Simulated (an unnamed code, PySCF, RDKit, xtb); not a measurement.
# Which structure has the formula BSi2H5F2?, part 2 of 3

Only the formula BSi2H5F2 is given. Aim: find the structure of lowest free energy at 298.15 K, then its properties.

xtb, the unnamed code and PySCF; isolated molecules. The steps go on from the part before.

### 5 Third filter: density-functional geometries

6 candidates are relaxed at r2SCAN-D4/def2-SVP (chosen among the lowest in one piece). The first, c372a:

The input, input.yaml:

```yaml
crystal:
  periodic: [false, false, false]
  atoms:
    - symbol: B
      position_ang: [-2.242353, 1.697387, 0.048749]
    - symbol: F
      position_ang: [-2.958708, 2.389701, 0.909126]
    - symbol: F
      position_ang: [-0.796715, -0.745372, 2.519902]
    - symbol: Si
      position_ang: [-2.513917, -0.242093, -0.136144]
    - symbol: Si
      position_ang: [-0.944891, -1.453826, 1.071379]
    - symbol: H
      position_ang: [-1.426975, 2.334370, -0.520139]
    - symbol: H
      position_ang: [-2.385682, -0.704711, -1.530703]
    - symbol: H
      position_ang: [-3.858662, -0.699530, 0.258083]
    - symbol: H
      position_ang: [-1.274740, -2.828976, 1.429299]
    - symbol: H
      position_ang: [0.429869, -1.410728, 0.578040]
basis:
  gaussian:
    orbitals: def2-SVP
hamiltonian:
  xc: r2scan
  dispersion: d4
scf:
  lower_state_search: off
relax:
  f_tol: 0.003
```

Run with:

```
$ dft run input.yaml --threads 2 --pin off --max-ram 4350MiB --events-out events.jsonl --progress --plain --runs-dir runs
```

Output:

```text
Warning: RAYON_NUM_THREADS=2 ignored (pool sized by the plan → 2); use --threads N
The last accepted step is kept in runs//last_step.txt (removed where the run ends without a failure and the disk answers)
Functional definition: r2SCAN
  name "r2SCAN"
  parameter k0 = 0.174
  parameter k1 = 0.065
  parameter a1 = 4.9479
  exchange = r2scan_x(k0 = k0, k1 = k1, a1 = a1)
  correlation = r2scan_c
these checks for a lower state are left out or cut short: stability, starts, cluster_reference, orbital_swaps, neighbouring_geometries, increment
1132 factors; their error is unknown
mean field evaluation 1: about -21932.4022 eV, gradient 3.6e1 eV
mean field evaluation 2: about -21929.1011 eV, gradient 6.0e1 eV
mean field evaluation 4: about -21934.6432 eV, gradient 1.3e0 eV
mean field evaluation 8: about -21934.6509 eV, gradient 4.4e-2 eV
mean field evaluation 16: about -21934.5631 eV, gradient 3.0e-4 eV
mean field -21934.56314308 eV, -806.0803277272 hartree, gradient 3.8e-6 eV, S^2 0.000000; 0 other end points of the search recorded, 0 dependent functions left out
the calculation of the forces begins
reference -21934.56315382 eV, -806.0803281219 hartree; 28, 28 occupied and 75, 75 virtual orbitals, 1132 factors
relax step   1: F+E_penalty+E_count = -21934.61280175 eV  Δ(F+E_penalty+E_count) = +0.000e0 eV  max|allowed force component| = 8.589e-1 eV/Å  Δτ_max = 0.0000 Å  (16 SCF iters, accepted)
these checks for a lower state are left out or cut short: stability, starts, cluster_reference, orbital_swaps, neighbouring_geometries, increment
1132 factors; their error is unknown
mean field -21934.72048355 eV, -806.0861098828 hartree, gradient 2.8e-6 eV, S^2 0.000000; 0 other end points of the search recorded, 0 dependent functions left out
the calculation of the forces begins
reference -21934.72049428 eV, -806.0861102771 hartree; 28, 28 occupied and 75, 75 virtual orbitals, 1132 factors
relax step   2: F+E_penalty+E_count = -21934.77049924 eV  Δ(F+E_penalty+E_count) = -1.577e-1 eV  max|allowed force component| = 7.024e-1 eV/Å  Δτ_max = 0.1101 Å  (18 SCF iters, accepted)
these checks for a lower state are left out or cut short: stability, starts, cluster_reference, orbital_swaps, neighbouring_geometries, increment
1132 factors; their error is unknown
mean field evaluation 32: about -21934.7163 eV, gradient 2.9e-5 eV
mean field -21934.71625396 eV, -806.0859544483 hartree, gradient 9.8e-7 eV, S^2 0.000000; 0 other end points of the search recorded, 0 dependent functions left out
the calculation of the forces begins
reference -21934.71626470 eV, -806.0859548430 hartree; 28, 28 occupied and 75, 75 virtual orbitals, 1132 factors
relax step   3: F+E_penalty+E_count = -21934.76653171 eV  Δ(F+E_penalty+E_count) = +3.968e-3 eV  max|allowed force component| = 1.359e0 eV/Å  Δτ_max = 0.1938 Å  (25 SCF iters, rejected (line search))
[... from here on, the SCF cycles and remarks between the steps are left out ...]
relax step   4: F+E_penalty+E_count = -21934.80530156 eV  Δ(F+E_penalty+E_count) = -3.480e-2 eV  max|allowed force component| = 1.584e-1 eV/Å  Δτ_max = 0.0967 Å  (19 SCF iters, accepted)
relax step   5: F+E_penalty+E_count = -21934.81671909 eV  Δ(F+E_penalty+E_count) = -1.142e-2 eV  max|allowed force component| = 6.634e-2 eV/Å  Δτ_max = 0.0998 Å  (19 SCF iters, accepted)
relax step   6: F+E_penalty+E_count = -21934.82118501 eV  Δ(F+E_penalty+E_count) = -4.466e-3 eV  max|allowed force component| = 5.176e-2 eV/Å  Δτ_max = 0.1500 Å  (18 SCF iters, accepted)
relax step   7: F+E_penalty+E_count = -21934.82160471 eV  Δ(F+E_penalty+E_count) = -4.197e-4 eV  max|allowed force component| = 4.423e-2 eV/Å  Δτ_max = 0.0137 Å  (20 SCF iters, accepted)
relax step   8: F+E_penalty+E_count = -21934.82190318 eV  Δ(F+E_penalty+E_count) = -2.985e-4 eV  max|allowed force component| = 4.604e-2 eV/Å  Δτ_max = 0.0193 Å  (20 SCF iters, accepted)
relax step   9: F+E_penalty+E_count = -21934.81829650 eV  Δ(F+E_penalty+E_count) = +3.607e-3 eV  max|allowed force component| = 2.256e-1 eV/Å  Δτ_max = 0.0702 Å  (19 SCF iters, rejected (line search))
relax step  10: F+E_penalty+E_count = -21934.82274775 eV  Δ(F+E_penalty+E_count) = -8.446e-4 eV  max|allowed force component| = 3.596e-2 eV/Å  Δτ_max = 0.0337 Å  (20 SCF iters, accepted)
relax step  11: F+E_penalty+E_count = -21934.82294927 eV  Δ(F+E_penalty+E_count) = -2.015e-4 eV  max|allowed force component| = 1.274e-1 eV/Å  Δτ_max = 0.0954 Å  (19 SCF iters, accepted)
relax step  12: F+E_penalty+E_count = -21934.82677950 eV  Δ(F+E_penalty+E_count) = -3.830e-3 eV  max|allowed force component| = 3.280e-2 eV/Å  Δτ_max = 0.0875 Å  (19 SCF iters, accepted)
relax step  13: F+E_penalty+E_count = -21934.82730800 eV  Δ(F+E_penalty+E_count) = -5.285e-4 eV  max|allowed force component| = 2.049e-1 eV/Å  Δτ_max = 0.1670 Å  (19 SCF iters, accepted)
relax step  14: F+E_penalty+E_count = -21934.82952666 eV  Δ(F+E_penalty+E_count) = -2.219e-3 eV  max|allowed force component| = 7.857e-2 eV/Å  Δτ_max = 0.0281 Å  (20 SCF iters, accepted)
relax step  15: F+E_penalty+E_count = -21934.83142854 eV  Δ(F+E_penalty+E_count) = -1.902e-3 eV  max|allowed force component| = 1.070e-2 eV/Å  Δτ_max = 0.0529 Å  (19 SCF iters, accepted)
relax step  16: F+E_penalty+E_count = -21934.83144834 eV  Δ(F+E_penalty+E_count) = -1.980e-5 eV  max|allowed force component| = 1.926e-1 eV/Å  Δτ_max = 0.1751 Å  (18 SCF iters, accepted)
relax step  17: F+E_penalty+E_count = -21934.83255613 eV  Δ(F+E_penalty+E_count) = -1.108e-3 eV  max|allowed force component| = 2.131e-1 eV/Å  Δτ_max = 0.0242 Å  (20 SCF iters, accepted)
relax step  18: F+E_penalty+E_count = -21934.83184907 eV  Δ(F+E_penalty+E_count) = +7.071e-4 eV  max|allowed force component| = 2.149e-1 eV/Å  Δτ_max = 0.0353 Å  (19 SCF iters, rejected (line search))
relax step  19: F+E_penalty+E_count = -21934.83429768 eV  Δ(F+E_penalty+E_count) = -1.742e-3 eV  max|allowed force component| = 4.710e-2 eV/Å  Δτ_max = 0.0168 Å  (19 SCF iters, accepted)
relax step  20: F+E_penalty+E_count = -21934.83474150 eV  Δ(F+E_penalty+E_count) = -4.438e-4 eV  max|allowed force component| = 2.298e-2 eV/Å  Δτ_max = 0.0375 Å  (19 SCF iters, accepted)
relax step  21: F+E_penalty+E_count = -21934.83501306 eV  Δ(F+E_penalty+E_count) = -2.716e-4 eV  max|allowed force component| = 1.940e-2 eV/Å  Δτ_max = 0.0258 Å  (20 SCF iters, accepted)
relax step  22: F+E_penalty+E_count = -21934.83529566 eV  Δ(F+E_penalty+E_count) = -2.826e-4 eV  max|allowed force component| = 3.878e-2 eV/Å  Δτ_max = 0.0419 Å  (19 SCF iters, accepted)
relax step  23: F+E_penalty+E_count = -21934.83546112 eV  Δ(F+E_penalty+E_count) = -1.655e-4 eV  max|allowed force component| = 3.851e-2 eV/Å  Δτ_max = 0.0155 Å  (20 SCF iters, accepted)
relax step  24: F+E_penalty+E_count = -21934.83574836 eV  Δ(F+E_penalty+E_count) = -2.872e-4 eV  max|allowed force component| = 3.431e-2 eV/Å  Δτ_max = 0.0388 Å  (19 SCF iters, accepted)
relax step  25: F+E_penalty+E_count = -21934.83543455 eV  Δ(F+E_penalty+E_count) = +3.138e-4 eV  max|allowed force component| = 6.529e-2 eV/Å  Δτ_max = 0.0490 Å  (19 SCF iters, rejected (line search))
relax step  26: F+E_penalty+E_count = -21934.83583528 eV  Δ(F+E_penalty+E_count) = -8.693e-5 eV  max|allowed force component| = 2.534e-2 eV/Å  Δτ_max = 0.0240 Å  (20 SCF iters, accepted)
relax step  27: F+E_penalty+E_count = -21934.83595243 eV  Δ(F+E_penalty+E_count) = -1.171e-4 eV  max|allowed force component| = 2.027e-2 eV/Å  Δτ_max = 0.0148 Å  (20 SCF iters, accepted)
relax step  28: F+E_penalty+E_count = -21934.83596876 eV  Δ(F+E_penalty+E_count) = -1.633e-5 eV  max|allowed force component| = 1.660e-2 eV/Å  Δτ_max = 0.0045 Å  (13 SCF iters, accepted)
relax step  29: F+E_penalty+E_count = -21934.83598491 eV  Δ(F+E_penalty+E_count) = -1.615e-5 eV  max|allowed force component| = 1.356e-2 eV/Å  Δτ_max = 0.0065 Å  (21 SCF iters, accepted)
relax step  30: F+E_penalty+E_count = -21934.83598919 eV  Δ(F+E_penalty+E_count) = -4.276e-6 eV  max|allowed force component| = 1.040e-2 eV/Å  Δτ_max = 0.0026 Å  (12 SCF iters, accepted)
relax step  31: F+E_penalty+E_count = -21934.83599257 eV  Δ(F+E_penalty+E_count) = -3.383e-6 eV  max|allowed force component| = 4.633e-3 eV/Å  Δτ_max = 0.0023 Å  (13 SCF iters, accepted)
these checks for a lower state are left out or cut short: stability, starts, cluster_reference, orbital_swaps, neighbouring_geometries, increment
1132 factors; their error is unknown
mean field -21934.78474584 eV, -806.0884714784 hartree, gradient 9.9e-7 eV, S^2 0.000000; 0 other end points of the search recorded, 0 dependent functions left out
the calculation of the forces begins
reference -21934.78475654 eV, -806.0884718716 hartree; 28, 28 occupied and 75, 75 virtual orbitals, 1132 factors
relax step  32: F+E_penalty+E_count = -21934.83599361 eV  Δ(F+E_penalty+E_count) = -1.042e-6 eV  max|allowed force component| = 2.645e-3 eV/Å  Δτ_max = 0.0009 Å  (13 SCF iters, accepted)
Total energy: -21934.83600431 eV, -806.0903551925 hartree
Atom 0 at    -2.278508     1.585243     0.281043 Å, force    -0.002645     0.001579     0.001649 eV/Å
Atom 1 at    -3.036237     2.081509     1.246674 Å, force     0.001634    -0.001490    -0.001913 eV/Å
Atom 2 at    -0.400225    -0.146969     2.031117 Å, force     0.000138     0.000614     0.000165 eV/Å
Atom 3 at    -2.537163    -0.334446    -0.329636 Å, force     0.000015    -0.000192     0.000372 eV/Å
Atom 4 at    -0.952247    -1.366026     1.077132 Å, force    -0.000705     0.000333    -0.000825 eV/Å
Atom 5 at    -1.399912     2.297409    -0.157517 Å, force     0.000809    -0.000212    -0.000131 eV/Å
Atom 6 at    -2.151349    -0.543928    -1.759420 Å, force     0.000205     0.000290     0.000413 eV/Å
Atom 7 at    -3.900017    -0.895215    -0.073547 Å, force     0.000355     0.000048     0.000048 eV/Å
Atom 8 at    -1.534172    -2.410643     1.968180 Å, force    -0.000333    -0.000707     0.000664 eV/Å
Atom 9 at     0.217056    -1.930711     0.343567 Å, force     0.000526    -0.000263    -0.000441 eV/Å
Dipole moment:    -0.070419    -0.206132    -0.253746 e Å
Checks for a lower state left out: stability, starts, cluster_reference, orbital_swaps, neighbouring_geometries, increment
```

It took 34 s on 2 threads of Intel Xeon 6975P-C (Granite Rapids), shared host.

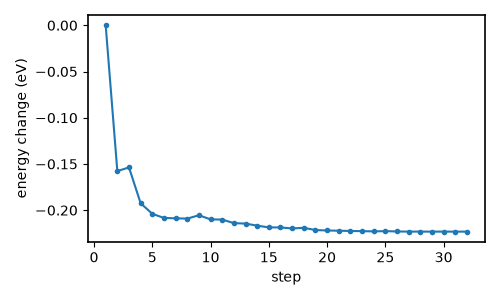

Energy along the run, all evaluated steps.

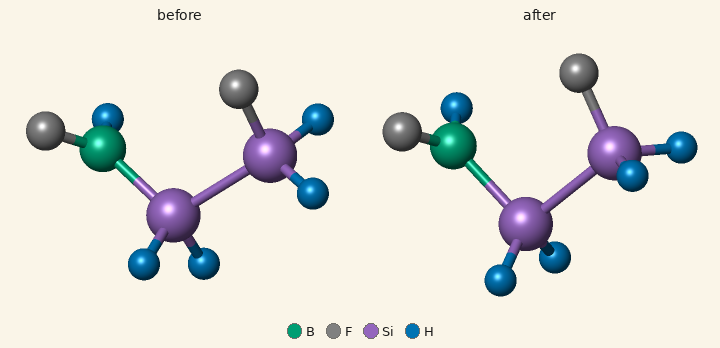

Before and after, at one scale.

After the run. Bond lengths: B1–F2 1.324 Å, B1–Si4 2.031 Å, F3–Si5 1.643 Å, Si4–Si5 2.357 Å, B1–H6 1.213 Å, Si4–H7 1.496 Å, Si4–H8 1.496 Å, Si5–H9 1.491 Å, Si5–H10 1.491 Å. Some angles: F2–B1–Si4 120.0°, B1–Si4–Si5 98.5°, F3–Si5–Si4 104.3°, F2–B1–H6 117.3°, Si4–B1–H6 122.6°, B1–Si4–H7 112.8°, B1–Si4–H8 114.8°, Si5–Si4–H7 109.6°, Si5–Si4–H8 110.3°, F3–Si5–H9 107.7°.

### 6 After refinement

```csv
label,spin,r2SCAN-D4/def2-SVP (kcal/mol),"r2SCAN-D4/def2-SVP, relaxed (kcal/mol)",time,note
c372a,singlet,0.0,0.0,34 s,
c653a,singlet,1.3,1.0,14 s,
c318b,singlet,5.4,4.0,25 s,
c318a,singlet,7.1,4.0,46 s,same minimum as c318b
c495a,singlet,8.3,7.7,36 s,same minimum as c495c
c495c,singlet,8.1,7.7,41 s,
```

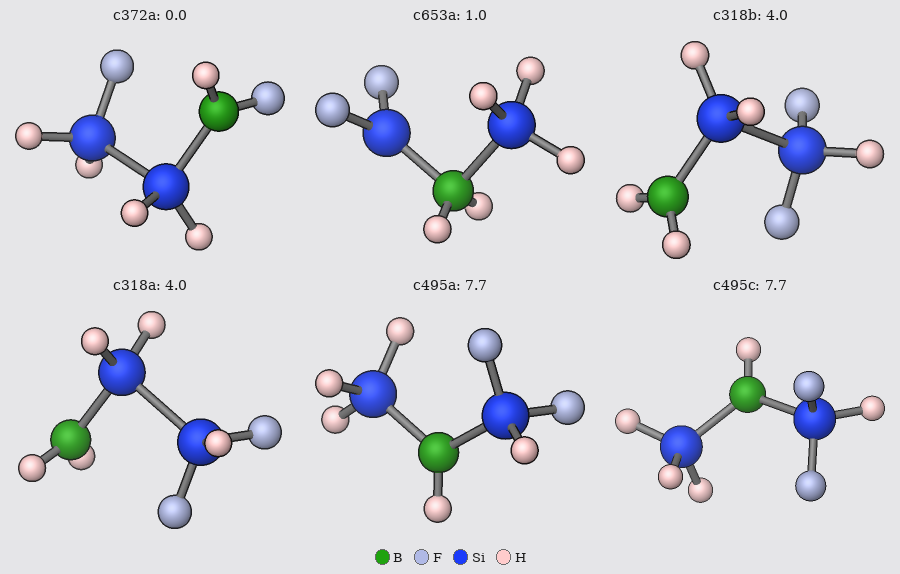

The relaxed structures, with energies at r2SCAN-D4/def2-SVP in kcal/mol.

### 7 Harmonic analysis of the finalists

The lowest few in one piece go on as finalists. Harmonic vibrations at r2SCAN-D4/def2-SVP test each finalist and give the zero-point energy and the thermal terms. The first, c372a:

The input, input.yaml:

```yaml
crystal:
  periodic: [false, false, false]
  atoms:
    - {symbol: B, position_ang: [-2.278508, 1.585243, 0.281043]}
    - {symbol: F, position_ang: [-3.036237, 2.081509, 1.246674]}
    - {symbol: F, position_ang: [-0.400225, -0.146969, 2.031117]}
    - {symbol: Si, position_ang: [-2.537163, -0.334446, -0.329636]}
    - {symbol: Si, position_ang: [-0.952247, -1.366026, 1.077132]}
    - {symbol: H, position_ang: [-1.399912, 2.297409, -0.157517]}
    - {symbol: H, position_ang: [-2.151349, -0.543928, -1.759420]}
    - {symbol: H, position_ang: [-3.900017, -0.895215, -0.073547]}
    - {symbol: H, position_ang: [-1.534172, -2.410643, 1.968180]}
    - {symbol: H, position_ang: [0.217056, -1.930711, 0.343567]}
basis:
  gaussian: {orbitals: def2-SVP}
hamiltonian: {xc: r2scan, dispersion: d4}
scf: {lower_state_search: off}
phonons: {}
```

Run with:

```
$ dft run input.yaml --threads 2 --pin off --max-ram 4350MiB --events-out events.jsonl --progress --plain --runs-dir runs
```

Output, cut to the lines that bear on the results:

```text
Warning: RAYON_NUM_THREADS=2 ignored (pool sized by the plan → 2); use --threads N
Functional definition: r2SCAN
  name "r2SCAN"
[...]
1132 factors; their error is unknown
[...]
mean field -21934.78473406 eV, -806.0884710456 hartree, gradient 2.7e-6 eV, S^2 0.000000; 0 other end points of the search recorded, 0 dependent functions left out
[...]
reference -21934.78474477 eV, -806.0884714393 hartree; 28, 28 occupied and 75, 75 virtual orbitals, 1132 factors
[...]
Atom 9 at     0.217056    -1.930711     0.343567 Å, force     0.000494    -0.000266    -0.000440 eV/Å
Dipole moment:    -0.070418    -0.206131    -0.253750 e Å
Vibrations: 31.93 47.72 114.60 216.16 235.99 378.92 423.58 498.04 610.80 625.40 694.92 734.04 791.03 834.15 886.24 912.36 946.47 1103.24 1310.19 2205.33 2216.60 2227.04 2238.30 2586.83 cm⁻¹, zero-point energy 1.417752 eV
Checks for a lower state left out: stability, starts, cluster_reference, orbital_swaps, neighbouring_geometries, increment
```

Run time: 53 s. Hardware: 2 threads of Intel Xeon 6975P-C (Granite Rapids), shared host.

### 8 Thermal terms of the finalists

At 298.15 K and 1 atm, ideal gas, rigid rotor and harmonic oscillator:

```csv
label,SMILES,spin,point group,lowest mode (cm⁻¹),zero-point (kcal/mol),G − E (kcal/mol)
c372a,FB[SiH2][SiH2]F,singlet,C1,32,32.7,11.0
c653a,[F][Si]([F])[BH2][SiH3] ‡,singlet,Cs,48,32.6,11.6
c318b,B[SiH2][SiH](F)F,singlet,C1,37,32.6,11.4
c495c,F[SiH](F)B[SiH3],singlet,C1,33,32.1,10.3
```

Chiral structures get −RT ln 2 for their mirror image.

‡ marks the bonded skeleton alone, with all bonds drawn single: no Lewis structure was assigned that passes a check against the bond lengths.

### 9 Last filter: a higher level

Single points at CCSD(T)/def2-SVP + MP2/def2-TZVPP - MP2/def2-SVP on the refined geometries decide the order.

c372a, CCSD(T)/def2-SVP:

Changes to input.yaml since step 7:

```diff
@@ -15,4 +15,2 @@
   gaussian: {orbitals: def2-SVP}
-hamiltonian: {xc: r2scan, dispersion: d4}
-scf: {lower_state_search: off}
-phonons: {}
+correlation: {method: ccsd_t, frozen_orbitals: {F: 1, B: 1, Si: 5, H: 0}}
```

Run with:

```
$ dft run input.yaml --threads 2 --pin off --max-ram 4350MiB --events-out events.jsonl --progress --plain --runs-dir runs
```

Output, cut to the lines that bear on the results:

```text
Warning: RAYON_NUM_THREADS=2 ignored (pool sized by the plan → 2); use --threads N
Functional definition: HF
  name "HF"
[...]
989 factors; integrals over basis functions are off by at most 9.9e-4 eV
[...]
mean field -21879.55403230 eV, -804.0587801927 hartree, gradient 8.2e-7 eV, S^2 0.000000; 0 other end points of the search recorded, 0 dependent functions left out
13 core orbitals not correlated: weight in the atoms' cores, before any rotation towards them, 1.000 or more for the frozen orbitals, at most 0.000 for the correlated occupied ones
reference -21879.55403230 eV, -804.0587801927 hartree; 15, 15 occupied and 75, 75 virtual orbitals, 989 factors
second order -17.57623506 eV of doubles, -0.00000000 eV of singles
cycle   1  -18.36296432 eV  change   -7.9e-1 eV  update   1.1e-1
[...]
cycle  10  -19.01212112 eV  change   -1.2e-5 eV  update   1.2e-5
perturbative correction -0.39974268 eV, -0.0146902725 hartree
Total energy: -21898.96589610 eV, -804.7721530296 hartree
```

Wall time 4.5 s (2 threads of Intel Xeon 6975P-C (Granite Rapids), shared host).

### 10 c372a at MP2/def2-TZVPP

Changes to input.yaml since step 9:

```diff
@@ -14,3 +14,6 @@
 basis:
-  gaussian: {orbitals: def2-SVP}
-correlation: {method: ccsd_t, frozen_orbitals: {F: 1, B: 1, Si: 5, H: 0}}
+  gaussian:
+    orbitals: def2-TZVPP
+correlation:
+  method: mp2
+  frozen_orbitals: {F: 1, B: 1, Si: 5, H: 0}
```

Run with:

```
$ dft run input.yaml --threads 2 --pin off --max-ram 4350MiB --events-out events.jsonl --progress --plain --runs-dir runs
```

Output, cut to the lines that bear on the results:

```text
Warning: RAYON_NUM_THREADS=2 ignored (pool sized by the plan → 2); use --threads N
Functional definition: HF
  name "HF"
[...]
1476 factors; integrals over basis functions are off by at most 7.4e-4 eV
[...]
mean field -21892.96215338 eV, -804.5515195539 hartree, gradient 1.3e-6 eV, S^2 0.000000; 0 other end points of the search recorded, 0 dependent functions left out
13 core orbitals not correlated: weight in the atoms' cores, before any rotation towards them, 1.000 or more for the frozen orbitals, at most 0.000 for the correlated occupied ones
reference -21892.96215338 eV, -804.5515195539 hartree; 15, 15 occupied and 219, 219 virtual orbitals, 1476 factors
second order -22.84046528 eV of doubles, -0.00000000 eV of singles
Total energy: -21915.80261866 eV, -805.3908911711 hartree
```

Wall time 3.6 s (2 threads of Intel Xeon 6975P-C (Granite Rapids), shared host).

### 11 c653a at CCSD(T)/def2-SVP

The input, input.yaml:

```yaml
crystal:
  periodic: [false, false, false]
  atoms:
    - {symbol: B, position_ang: [-1.887703, -0.464820, -0.198332]}
    - {symbol: F, position_ang: [0.947367, 0.864608, -0.214572]}
    - {symbol: F, position_ang: [-0.945145, 2.505163, 0.098463]}
    - {symbol: Si, position_ang: [-0.656443, 0.959838, -0.233485]}
    - {symbol: Si, position_ang: [-1.786070, -0.742443, 1.843300]}
    - {symbol: H, position_ang: [-1.414045, -1.449175, -0.722086]}
    - {symbol: H, position_ang: [-3.002266, -0.064748, -0.454419]}
    - {symbol: H, position_ang: [-2.205981, 0.457289, 2.637571]}
    - {symbol: H, position_ang: [-2.723830, -1.863090, 2.161789]}
    - {symbol: H, position_ang: [-0.420999, -1.121290, 2.332174]}
basis:
  gaussian:
    orbitals: def2-SVP
correlation:
  method: ccsd_t
  frozen_orbitals: {F: 1, B: 1, Si: 5, H: 0}
```

Run with:

```
$ dft run input.yaml --threads 2 --pin off --max-ram 4350MiB --events-out events.jsonl --progress --plain --runs-dir runs
```

Output, cut to the lines that bear on the results:

```text
Warning: RAYON_NUM_THREADS=2 ignored (pool sized by the plan → 2); use --threads N
Functional definition: HF
  name "HF"
[...]
988 factors; integrals over basis functions are off by at most 1.1e-3 eV
[...]
mean field -21878.71221578 eV, -804.0278440062 hartree, gradient 1.2e-6 eV, S^2 0.000000; 0 other end points of the search recorded, 0 dependent functions left out
13 core orbitals not correlated: weight in the atoms' cores, before any rotation towards them, 1.000 or more for the frozen orbitals, at most 0.000 for the correlated occupied ones
reference -21878.71221578 eV, -804.0278440062 hartree; 15, 15 occupied and 75, 75 virtual orbitals, 988 factors
second order -18.29944334 eV of doubles, -0.00000000 eV of singles
cycle   1  -18.91442775 eV  change   -6.1e-1 eV  update   1.1e-1
[...]
cycle  10  -19.53503908 eV  change   -5.5e-6 eV  update   9.9e-6
perturbative correction -0.46795007 eV, -0.0171968481 hartree
Total energy: -21898.71520493 eV, -804.7629402990 hartree
```

Run time: 4.5 s. Hardware: 2 threads of Intel Xeon 6975P-C (Granite Rapids), shared host.

(Part 2 of 3 ends here.)
